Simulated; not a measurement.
Single-point calculation, with input and output: WSe$_{2}$ (part 1 of 2)

The run: single-point calculation of WSe$_{2}$ (slab, 6 atoms in the cell). Method and program: DFT, HSE06, plane waves, PAW, no spin polarisation (unnamed code).

The geometry comes from this level: r2scan-rvv10. Figures and captions count atoms from 1; the log counts them from 0 in places.

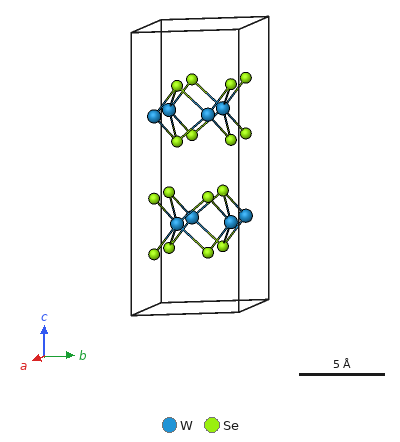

The input geometry (ball-and-stick view of the 2 × 2 repeat of the cell, with the vacuum cut short, seen slightly off an axis). Near neighbours in the crystal (not all of them lie inside the picture): W has 6 Se at 2.53 Å; Se has 3 W at 2.53 Å.

## Input file
```yaml
crystal:
  lattice:
    - [3.2992633008, 0.0, 0.0]
    - [-1.6496316504, 2.8572458323, 0.0]
    - [0.0, 0.0, 44.8155508752]
  atoms:
    - { symbol: W, position: [0.3333333333, 0.6666666667, 0.2389428455] }
    - { symbol: Se, position: [0.6666666667, 0.3333333333, 0.27611511] }
    - { symbol: Se, position: [0.6666666667, 0.3333333333, 0.2018041466] }
    - { symbol: W, position: [0.6666666667, 0.3333333333, 0.3858402811] }
    - { symbol: Se, position: [0.3333333333, 0.6666666667, 0.4229789801] }
    - { symbol: Se, position: [0.3333333333, 0.6666666667, 0.3486680166] }
  periodic: [true, true, false]
kpoints:
  mp_grid: { grid: [6, 6, 1] }
  band_path:
    path:
      - [0.0, 0.0, 0.0]
      - [0.5, 0.0, 0.0]
      - [0.3333333333, 0.3333333333, 0.0]
      - [0.177083, 0.179688, 0.0]
    npoints: 1
hamiltonian:
  xc: hse06
scf:
  occupations: { method: fixed }
  n_extra_bands: 5
output:
  forces: true
  stress: true
  eigenvalues: true
  write_density: true
  write_potential: true
  elf: true
  volumetric_format: npy
```

Hardware: 1 × NVIDIA H100 80GB HBM3, 2 threads of AMD EPYC (Zen 3), 1656 GiB of memory available, shared host.

## Log
```
Warning: output.stress: scf.convergence.dr2_threshold = 1e-7 eV (the SCF's general default) is looser than the 6e-10 eV advised for a printed stress (1e-10 eV for each atom of the cell: 6). What an SCF threshold leaves in a stress goes as its square root, and in the free energy as the threshold itself, and one threshold admits the most on a small cell: of the crystals measured, under no hybrid functional and no lock of the moments, on runs that ended without the residual-converged pass, on stresses that held no estimate of that error, the worst erred by over 100 MPa in a component at 1e-7 eV an atom and by under 5 at 1e-10. Set scf.convergence.dr2_threshold to 6e-10 eV or tighter. The threshold is an SCF's pass mark: one that does not reach it within its budget of iterations ends unconverged, or closes short of it on a stop that the run arms, and scf.convergence.dr2_threshold's page says what that costs each kind of run
Warning: output.stress: scf.exx.energy_threshold = 1e-6 eV is looser than the 6e-8 eV advised for a stress under a hybrid functional (1e-8 eV for each atom of the cell: 6). Every SCF of the exchange loop can meet its threshold on dr2 while the loop round them stops early: no threshold on dr2 bounds what that leaves in the stress. Set scf.exx.energy_threshold to 6e-8 eV or tighter. The threshold is the loop's pass mark: a loop that does not reach it within its budget of cycles ends unconverged, and scf.exx.energy_threshold's page has the law
scf.n_extra_bands = 5 over 46 filled bands (N_el = 92.0): the run solves 51 bands
Engine: dft, x86_64-unknown-linux-gnu
Pseudopotentials: kind: paw
Pseudopotential: W, paw, valence charge 14, recommended cutoff 420 eV (normal), W.paw
Pseudopotential: Se, paw, valence charge 16, recommended cutoff 420 eV (normal), Se.paw
Functional definition: HSE06
  parameter a = 0.25
  parameter omega = 0.11/bohr
  exchange = pbe_x - a*pbe_x_sr(omega) + a*exact_x_sr(omega)
  correlation = pbe_c
davidson cushion auto → on  (no smearing: the cushion is to keep the highest requested band from converging to the state above it; pin scf.eigensolver.cushion to override)
Crystal: 6 atoms, lattice volume = 422.468 Å³
Basis set: ecut = 420 eV, 8429 PW (Γ), exchange–correlation on 48×48×600 points (8 copies of the dense FFT grid, shifted against one another)
Bands: 51, of which v1, the nominal top of the filled ones, is band 46 counted from 1 (45 counted from 0)
Symmetry: 12 space group operations
Space group: P-3m1 (ITA 164), of the structure as read, at distance tolerance 7.5e-5 Å
k-points: 7 of 36
Non-local potential: W, projectors of the file, l = 0: 3, l = 1: 2, l = 2: 2, l = 3: 1
Non-local potential: Se, projectors of the file, l = 0: 2, l = 1: 2, l = 2: 3, l = 3: 1
PAW form: soft (Blöchl's): semilocal exchange-correlation on the pseudo side does not see the compensation charge
PAW frozen core: W, regenerated for the run's functional, and the local potential with it (the file was generated under x = pbe(κ = 0.804, μ = 0.2195149727645171), c = pbe(β = 0.06672455060314922))
PAW frozen core: Se, regenerated for the run's functional, and the local potential with it (the file was generated under x = pbe(κ = 0.804, μ = 0.2195149727645171), c = pbe(β = 0.06672455060314922))
PAW one-centre angular grid: W, 590 points (default); XC on 64 Gauss nodes
PAW one-centre angular grid: Se, 590 points (default); XC on 64 Gauss nodes
Initial density: superposition of atomic densities (neutral atoms: chi_scale 0, normalization atom), corrected by the library's trained network
Initial wavefunctions: pseudopotential atomic-orbital guess
Functional: x = pbe(κ = 0.804, μ = 0.2195149727645171), c = pbe(β = 0.06672455060314922), warm-up for x = pbe(κ = 0.804, μ = 0.2195149727645171) + 0.25 (exact − pbe) at short range (hse, ω = 0.20786987370883472 Å⁻¹), c = pbe(β = 0.06672455060314922); HSE06 as pw.x's `hse` composes it (authors' and Libxc's form: `xc: wpbeh`)
SCF iter   1: F=—  HF=-42649.261857 eV  |F-HF|=—  |Δ(HF+E_count)|=         —  Δρ=3.40e-3  dr2=8.84e-2  ethr=1.77e-3  ⟨swp⟩=7.3  Hψ=1550  notcnv=0
preconditioner: auto → none  [insulator: Δε(μ)=1.386 eV  Ē_g=7.855 eV  n_scr=30 (ndim 8)  ℏωp=10.8 eV  f_vac=0.700]
SCF iter   2: F=—  HF=-42649.362792 eV  |F-HF|=—  |Δ(HF+E_count)|=   1.01e-1  Δρ=4.85e-3  dr2=1.06e0  ethr=9.61e-5  ⟨swp⟩=5.4  Hψ=1053  notcnv=0
SCF iter   3: F=—  HF=-42649.270557 eV  |F-HF|=—  |Δ(HF+E_count)|=   9.22e-2  Δρ=1.69e-3  dr2=8.63e-2  ethr=9.61e-5  ⟨swp⟩=4.1  Hψ=935  notcnv=0
SCF iter   4: F=—  HF=-42649.264920 eV  |F-HF|=—  |Δ(HF+E_count)|=   5.64e-3  Δρ=1.16e-3  dr2=1.00e-2  ethr=9.38e-5  ⟨swp⟩=3.0  Hψ=827  notcnv=0
iter 5 solved again at ethr=7.21e-7 eV; its pass at ethr=1.09e-5 eV (dr2=6.63e-4 eV) is discarded
SCF iter   5: F=—  HF=-42649.265345 eV  |F-HF|=—  |Δ(HF+E_count)|=   4.24e-4  Δρ=5.17e-4  dr2=6.21e-4  ethr=7.21e-7  ⟨swp⟩=4.0  Hψ=1680  notcnv=0
SCF iter   6: F=-42649.265981 eV  HF=-42649.265958 eV  |F-HF|=2.34e-5  |Δ(HF+E_count)|=   6.13e-4  Δρ=1.01e-4  dr2=2.10e-5  ethr=6.75e-7  ⟨swp⟩=3.7  Hψ=933  notcnv=0
SCF 1 stopped early in 6 iterations: F = -42649.265981 eV  dr2 = 2.10e-5
  greatest PAW one-centre occupation: 1.000 electrons in one spin orbital (limit 2), on the Se atom at site 5 (counted from 0), in its partial waves of l = 2
Initial density: handed on by an earlier stage of this run
Initial wavefunctions: those handed on with the density
Functional: x = pbe(κ = 0.804, μ = 0.2195149727645171) + 0.25 (exact − pbe) at short range (hse, ω = 0.20786987370883472 Å⁻¹), c = pbe(β = 0.06672455060314922); HSE06 as pw.x's `hse` composes it (authors' and Libxc's form: `xc: wpbeh`)
Exchange kernel: α = 0.2500, screened, ω = 0.2079 Å⁻¹, Wigner–Seitz truncation, v(0) = 1045.2388 eV·Å³, q-mesh 6×6×1, nearest image of the exchange supercell L = 19.80 Å, pair-density grid 20×20×300, without the augmentation charges, whose exchange is taken in its separable form by FFT convolution over the k-point mesh (the finest that the files' search goes to), smooth part of the exact exchange by density-matrix convolution in up to 9.94 GiB of GPU memory as planned if the GPU has room (build and FFT work areas not counted)
Frozen-core exchange: fock
SCF iter   1: F=—  HF=-42657.238898 eV  |F-HF|=—  |Δ(HF+E_count)|=         —  Δρ=3.67e-3  dr2=1.17e-1  ethr=2.28e-7  ⟨swp⟩=8.9  Hψ=2068  notcnv=0
preconditioner: auto → none  [insulator: Δε(μ)=1.911 eV  Ē_g=9.120 eV  n_scr=30 (ndim 8)  ℏωp=10.8 eV  f_vac=0.701]
SCF iter   2: F=—  HF=-42657.251349 eV  |F-HF|=—  |Δ(HF+E_count)|=   1.25e-2  Δρ=3.75e-3  dr2=3.91e-1  ethr=2.28e-7  ⟨swp⟩=7.4  Hψ=1746  notcnv=0  recentre
SCF iter   3: F=—  HF=-42657.208259 eV  |F-HF|=—  |Δ(HF+E_count)|=   4.31e-2  Δρ=2.03e-3  dr2=4.26e-2  ethr=2.28e-7  ⟨swp⟩=7.1  Hψ=1664  notcnv=0  defer=1
SCF iter   4: F=—  HF=-42657.197454 eV  |F-HF|=—  |Δ(HF+E_count)|=   1.08e-2  Δρ=4.71e-4  dr2=2.08e-3  ethr=2.28e-7  ⟨swp⟩=5.4  Hψ=1541  notcnv=0
SCF iter   5: F=—  HF=-42657.216770 eV  |F-HF|=—  |Δ(HF+E_count)|=   1.93e-2  Δρ=4.51e-4  dr2=8.64e-4  ethr=2.28e-7  ⟨swp⟩=4.6  Hψ=1453  notcnv=0
SCF iter   6: F=—  HF=-42657.216508 eV  |F-HF|=—  |Δ(HF+E_count)|=   2.62e-4  Δρ=1.14e-4  dr2=1.19e-4  ethr=2.28e-7  ⟨swp⟩=4.0  Hψ=1185  notcnv=0
SCF iter   7: F=—  HF=-42657.217143 eV  |F-HF|=—  |Δ(HF+E_count)|=   6.35e-4  Δρ=1.17e-4  dr2=1.14e-4  ethr=3.09e-8  ⟨swp⟩=4.4  Hψ=1235  notcnv=0
SCF iter   8: F=-42657.217118 eV  HF=-42657.217120 eV  |F-HF|=2.47e-6  |Δ(HF+E_count)|=   2.32e-5  Δρ=1.32e-5  dr2=6.41e-6  ethr=3.09e-8  ⟨swp⟩=3.3  Hψ=941  notcnv=0
SCF 2 stopped early in 8 iterations: F = -42657.217118 eV  dr2 = 6.41e-6
  Residual-converged pass: ⟨swp⟩=5.3  Hψ=1533  notcnv=0  max |occ|·‖R‖ = 6.6e-6 eV (tolerance 6.7e-6 eV)  dr2=6.38e-6  dr2_onsite=5.38e-8  max |Δocc| = 0.0e0
hybrid outer 1: dexx = +2.380e-2 eV, tail = 2.14e-4 eV
Exchange kernel: α = 0.2500, screened, ω = 0.2079 Å⁻¹, Wigner–Seitz truncation, v(0) = 1045.2388 eV·Å³, q-mesh 6×6×1, nearest image of the exchange supercell L = 19.80 Å, pair-density grid 20×20×300, without the augmentation charges, whose exchange is taken in its separable form by FFT convolution over the k-point mesh (the finest that the files' search goes to), smooth part of the exact exchange by density-matrix convolution in up to 9.94 GiB of GPU memory as planned if the GPU has room (build and FFT work areas not counted)
Frozen-core exchange: fock
SCF iter   1: F=—  HF=-42657.217700 eV  |F-HF|=—  |Δ(HF+E_count)|=         —  Δρ=3.52e-5  dr2=5.76e-6  ethr=1.17e-6  ⟨swp⟩=2.3  Hψ=793  notcnv=0
preconditioner: auto → none  [insulator: Δε(μ)=1.942 eV  Ē_g=9.048 eV  n_scr=30 (ndim 8)  ℏωp=10.8 eV  f_vac=0.701]
SCF iter   2: F=—  HF=-42657.217703 eV  |F-HF|=—  |Δ(HF+E_count)|=   2.50e-6  Δρ=1.42e-5  dr2=1.61e-6  ethr=5.37e-9  ⟨swp⟩=4.1  Hψ=1367  notcnv=0
SCF iter   3: F=—  HF=-42657.217707 eV  |F-HF|=—  |Δ(HF+E_count)|=   4.50e-6  Δρ=7.37e-6  dr2=4.44e-7  ethr=9.10e-10  ⟨swp⟩=4.7  Hψ=1120  notcnv=0
SCF iter   4: F=—  HF=-42657.217707 eV  |F-HF|=—  |Δ(HF+E_count)|=   6.13e-8  Δρ=2.48e-6  dr2=9.89e-8  ethr=3.77e-10  ⟨swp⟩=3.0  Hψ=855  notcnv=0
SCF iter   5: F=—  HF=-42657.217708 eV  |F-HF|=—  |Δ(HF+E_count)|=   4.86e-7  Δρ=2.85e-6  dr2=5.60e-8  ethr=3.05e-11  ⟨swp⟩=5.9  Hψ=1032  notcnv=0  defer=2
SCF iter   6: F=—  HF=-42657.217708 eV  |F-HF|=—  |Δ(HF+E_count)|=   1.32e-8  Δρ=1.08e-6  dr2=1.30e-8  ethr=3.05e-11  ⟨swp⟩=3.0  Hψ=899  notcnv=0
SCF iter   7: F=—  HF=-42657.217708 eV  |F-HF|=—  |Δ(HF+E_count)|=   6.76e-8  Δρ=1.06e-6  dr2=2.96e-8  ethr=3.74e-12 (applied; sched 2.34e-12)  ⟨swp⟩=6.7  Hψ=1352  notcnv=0
SCF iter   8: F=—  HF=-42657.217708 eV  |F-HF|=—  |Δ(HF+E_count)|=  7.28e-11  Δρ=6.70e-7  dr2=2.97e-8  ethr=3.11e-12 (applied; sched 2.34e-12)  ⟨swp⟩=4.9  Hψ=1147  notcnv=0
SCF iter   9: F=—  HF=-42657.217708 eV  |F-HF|=—  |Δ(HF+E_count)|=   3.20e-9  Δρ=3.00e-7  dr2=6.60e-9  ethr=2.50e-12 (applied; sched 2.34e-12)  ⟨swp⟩=4.0  Hψ=913  notcnv=0
SCF iter  10: F=—  HF=-42657.217708 eV  |F-HF|=—  |Δ(HF+E_count)|=  5.68e-10  Δρ=6.65e-8  dr2=2.09e-9  ethr=2.35e-12 (applied; sched 2.34e-12)  ⟨swp⟩=3.3  Hψ=859  notcnv=0
SCF iter  11: F=-42657.217708 eV  HF=-42657.217708 eV  |F-HF|=4.07e-10  |Δ(HF+E_count)|=   9.92e-9  Δρ=2.48e-7  dr2=6.14e-10  ethr=2.65e-12 (applied; sched 1.00e-12)  ⟨swp⟩=6.4  Hψ=930  notcnv=0
SCF 3 converged in 11 iterations: F = -42657.217708 eV  dr2 = 6.14e-10
  Residual-converged pass: ⟨swp⟩=3.9  Hψ=884  notcnv=0  max |occ|·‖R‖ = 7.3e-7 eV (tolerance 7.7e-7 eV)  dr2=6.12e-10  dr2_onsite=1.39e-11  max |Δocc| = 0.0e0
hybrid outer 2: dexx = +7.972e-6 eV, tail = 8.59e-8 eV, Δε = 4.96e-3 eV (about 1.80e-4 eV left of the loop's levels), ΔF = 8.71e-3 eV/Å (tail 1.31e-3)
Exchange kernel: α = 0.2500, screened, ω = 0.2079 Å⁻¹, Wigner–Seitz truncation, v(0) = 1045.2388 eV·Å³, q-mesh 6×6×1, nearest image of the exchange supercell L = 19.80 Å, pair-density grid 20×20×300, without the augmentation charges, whose exchange is taken in its separable form by FFT convolution over the k-point mesh (the finest that the files' search goes to), smooth part of the exact exchange by density-matrix convolution in up to 9.94 GiB of GPU memory as planned if the GPU has room (build and FFT work areas not counted)
Frozen-core exchange: fock
SCF iter   1: F=—  HF=-42657.217708 eV  |F-HF|=—  |Δ(HF+E_count)|=         —  Δρ=6.95e-7  dr2=1.12e-9  ethr=4.67e-10  ⟨swp⟩=4.4  Hψ=836  notcnv=0
preconditioner: auto → none  [insulator: Δε(μ)=1.943 eV  Ē_g=9.047 eV  n_scr=30 (ndim 8)  ℏωp=10.8 eV  f_vac=0.701]
SCF iter   2: F=-42657.217708 eV  HF=-42657.217708 eV  |F-HF|=4.66e-10  |Δ(HF+E_count)|=  8.29e-10  Δρ=2.25e-7  dr2=5.11e-10  ethr=3.68e-12 (applied; sched 1.02e-12)  ⟨swp⟩=4.1  Hψ=1359  notcnv=0
SCF 4 converged in 2 iterations: F = -42657.217708 eV  dr2 = 5.11e-10
  Residual-converged pass: ⟨swp⟩=3.0  Hψ=737  notcnv=0  max |occ|·‖R‖ = 8.5e-7 eV (tolerance 8.9e-7 eV)  dr2=5.11e-10  dr2_onsite=3.35e-11  max |Δocc| = 0.0e0
```

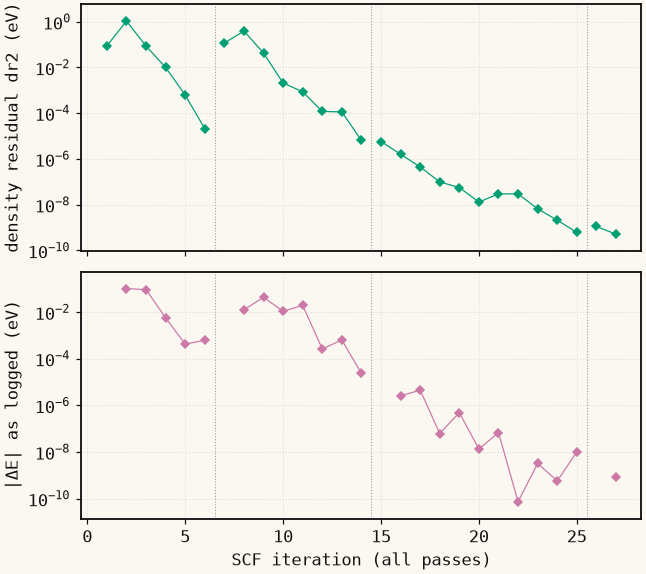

Convergence of the self-consistent field: density residual dr2 and size of the energy change against the SCF iteration. The run starts with a semilocal functional; after that each stretch between dotted lines is one SCF of the hybrid functional between two exact rebuilds of the exchange operator by the outer loop. Early passes are stopped at a loose threshold. The passes take 6, 8, 11 and 2 iterations.

```
hybrid outer 3: dexx = +6.534e-10 eV, tail = 1.10e-9 eV, Δε = 5.33e-5 eV (about 1.32e-5 eV left of the loop's levels), ΔF = 1.86e-4 eV/Å (tail 3.20e-4)
NSCF: frozen V_eff on 4 k-points
hybrid SCF converged: 3 outer / 21 inner (+6 warm-up), last move |dexx| = 6.53e-10 eV, tail = 1.10e-9 eV
Stability not checked: this state was not tested for a lower state beside it, because the functional holds exact exchange (a hybrid, or Hartree-Fock), whose exchange loop this test does not read (fock_operator; see scf.lower_state_search)
Free energy (F): -42657.217708 eV
Frozen-core exchange: fock
Harris-Foulkes:  -42657.217708 eV  (|F-HF|=4.66e-10)
Internal energy: -42657.217708 eV  (E = F + TS)
E sigma→0 (E₀):  -42657.217708 eV
Fermi energy:    -5.394999 eV
--- Per-component energies (eV) ---
  E_band       = -3575.650443
  E_kinetic    = 1371.885057
  E_local      = -584596.812601  (includes V_loc(G=0)·N_el)
  E_nonlocal   = -2380.240628
  E_hartree    = 291263.061561
  E_xc         = -760.547561
  E_vxc        = -695.047680  (∫ρ·V_xc dr)
  E_exx        = -354.500812  (= α·E_x^exact, valence–valence)
  E_paw        = -24606.737630  (= ΣΔE_a)
  E_vpaw       = 907.448385  (= ΣTr[D̂ρ^β])
  E_aug_tail   = -0.002494  (compensation charges beyond the density's cutoff)
  E_ewald      = 277416.806994
  E_core_change = -10.129596  (= ΣΔE_core)
  E_smearing   = -0.000000  (= −TS)
  E_closure    = 0.000000  (closes the sum)
  Σ components = -42657.217708   (vs F -42657.217708, Δ=-2.18e-11)
```

Timing: the HSE06 single point behind this (6 atoms in its input) took 2.3 min on one NVIDIA H100 GPU, with 2 threads of AMD EPYC 7R13 (Zen 3). The machine was shared with other jobs. The unnamed code was a development build.
